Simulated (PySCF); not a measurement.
# CISD/STO-3G run of CHBrF− (SMILES F[CH-]Br)

Aim: the vertical singlet–triplet gap of CHBrF− at CISD/STO-3G, from 2 runs. Input form: a Python script.

The calculation is run with PySCF 2.14.0.

### Step 1. Starting point

CHBrF− has 4 atoms, charge -1, and is taken as a singlet. As SMILES, `F[CH-]Br`. The coordinates come from a GFN2-xTB relaxation.

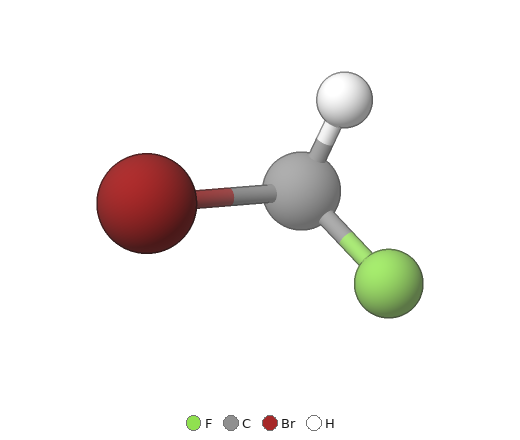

Viewed from a chosen angle; fluorine green, carbon grey, bromine red, hydrogen white.

### Step 2. The energy at CISD/STO-3G

Contents of calc.py:

```python
from pyscf import gto, ci

system = gto.Mole()
system.atom = [
    ('F', (-0.295210, -1.007570, 0.862400)),
    ('C', (0.332130, -0.350030, -0.242080)),
    ('Br', (-1.077140, 1.006110, -0.900600)),
    ('H', (1.040210, 0.351480, 0.280280)),
]
system.basis = 'sto-3g'
system.charge = -1
system.max_memory = 1860
system.verbose = 3
system.build()

myscf = system.RHF()
myscf.conv_tol = 1e-10
myscf.kernel()
if not myscf.converged:
    myscf = myscf.newton().run(myscf.mo_coeff, myscf.mo_occ)

cisd = ci.CISD(myscf, frozen=11)
cisd.kernel()
e_final = cisd.e_tot
print('E(%s) = %.9f' % ('CISD', e_final))
```

On the command line:

```console
$ OMP_NUM_THREADS=1 python calc.py
```

The log of the run:

```text
converged SCF energy = -2680.48193189729
E(RCISD) = -2680.559553264421  E_corr = -0.07762136713507806
E(CISD) = -2680.559553264
```

Run time: 0.93 s. Hardware: 1 thread of Arm Neoverse V1, shared host; peak memory 0.12 GiB.

### Step 3. The triplet at the same level

Contents of run.py:

```python
from pyscf import gto, scf, ci

mol = gto.M(
    atom=[
    ('F', (-0.295210, -1.007570, 0.862400)),
    ('C', (0.332130, -0.350030, -0.242080)),
    ('Br', (-1.077140, 1.006110, -0.900600)),
    ('H', (1.040210, 0.351480, 0.280280)),
],
    charge=-1,
    verbose=3,
    basis='sto-3g',
    max_memory=1860,
    spin=2,
)

calc0 = scf.UHF(mol)
calc0.conv_tol = 1e-10
calc0.kernel()
if not calc0.converged:
    calc0 = calc0.newton().run(calc0.mo_coeff, calc0.mo_occ)

cisd = ci.CISD(calc0, frozen=11)
cisd.kernel()
e_final = cisd.e_tot
print(f'total energy: {e_final:.8f} hartree')
```

On the command line:

```console
$ OMP_NUM_THREADS=1 python run.py
```

The log of the run:

```text
WARN: HOMO 0.0449615769591005 >= LUMO -0.245426226635506

converged SCF energy = -2680.35541381607  <S^2> = 2.0137044  2S+1 = 3.0091224
E(UCISD) = -2680.418032924829  E_corr = -0.06261910876075655
total energy: -2680.41803292 hartree
```

Wall time 0.97 s (1 thread of Arm Neoverse V1, shared host); peak memory 0.11 GiB.

### Step 4. Summary of results

At CISD/STO-3G, 11 core orbitals frozen:

| quantity | value |
| --- | --- |
| singlet: total energy | -2680.55955 Eh |
| singlet: HOMO energy (Hartree–Fock orbitals) | 1.80 eV |
| singlet: LUMO energy (Hartree–Fock orbitals) | 18.23 eV |
| singlet: HOMO–LUMO gap (Hartree–Fock orbitals) | 16.43 eV |
| singlet: correlation energy (11 core orbitals frozen) | -77.6 mEh |
| triplet: total energy | -2680.41803 Eh |
| triplet: HOMO energy (Hartree–Fock orbitals) (highest over α and β) | 5.97 eV |
| triplet: LUMO energy (Hartree–Fock orbitals) (lowest over α and β) | 14.84 eV |
| triplet: correlation energy (11 core orbitals frozen) | -62.6 mEh |
| triplet: ⟨S²⟩ | 2.014 |
| vertical energy of the triplet above the singlet | 3.851 eV |

In words: The triplet holds its last electron at positive energy: it is probably unbound, and the gap below is then set by the finite basis. At this shape the triplet lies 3.85 eV (372 kJ/mol) above the singlet. For an anion a state so high probably lies above electron detachment. The HOMO of this anion lies above zero, so its frontier levels hang on the basis. Mulliken charges (singlet) of the mean-field density run from -0.47 on Br3 to -0.10 on H4; they depend strongly on the basis. The HOMO (singlet) lies at positive energy, 1.80 eV: the electron is unbound at this level or held by a compact basis; values depend on the basis. The HOMO (triplet) lies at positive energy, 5.97 eV: the electron is unbound at this level or held by a compact basis; values depend on the basis.
